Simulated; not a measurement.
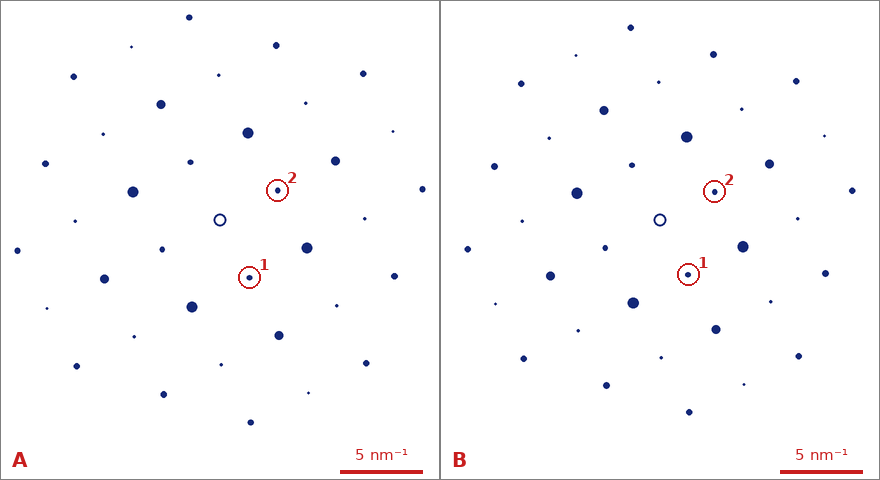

Kinematic electron diffraction patterns (200 kV, B = 0.5 Å², same scale) along [110] of the run's own cell, for the start and the end of one relaxation of LaCo2B2 with the program, DFT PBEsol, scalar-relativistic, plane waves, PAW. k mesh 10×10×10. The start is a known structure type, and the relaxation ends in the nearest stationary point of its symmetry, not necessarily the ground state. Spot 1 is -1 1 0 and spot 2 is 0 0 1 in both.

Start structure:

```yaml
crystal:
  lattice:
    - [-1.87219, 1.87219, 4.90290]
    - [1.87219, -1.87219, 4.90290]
    - [1.87219, 1.87219, -4.90290]
  atoms:
    - { symbol: La, position: [0.00000, 0.00000, 0.00000] }
    - { symbol: Co, position: [0.75000, 0.25000, 0.50000] }
    - { symbol: Co, position: [0.25000, 0.75000, 0.50000] }
    - { symbol: B, position: [0.37400, 0.37400, 0.00000] }
    - { symbol: B, position: [0.62600, 0.62600, 0.00000] }
```

Which pattern belongs to the start structure, and which to the relaxed one?

B is the start: its cell gives d(1) = 2.648 Å, d(2) = 2.648 Å and an angle of 90.0°. A is the relaxed structure, with d(1) = 2.516 Å (-5.0 %), d(2) = 2.516 Å (-5.0 %) and 90.0°.

What did the relaxation do to the structure and the energy?

The volume changed by -6.8 % to 12.82 Å³ an atom; with the mean shift removed, the atoms moved by up to 0.40 Å relative to the cell (B most); the space group stayed I4/mmm (No. 139); the free energy fell by 330 meV an atom. Relaxed cell: a = 5.653 Å, b = 5.653 Å, c = 5.653 Å, α = 143.31°, β = 143.31°, γ = 52.85°.

Time and hardware: the PBEsol cell relaxation behind this (5 atoms in its input) took 4.5 min (wall time) on 4 threads of Intel Xeon at 2.5 GHz (Skylake/Cascade Lake), with a peak memory of 0.74 GiB. The command was `dft run input.yaml --threads 4 --pin off --max-ram 8192MiB --backend cpu --events-out ev --progress --plain --runs-dir out`. The host was shared with other jobs. The program was a development build.
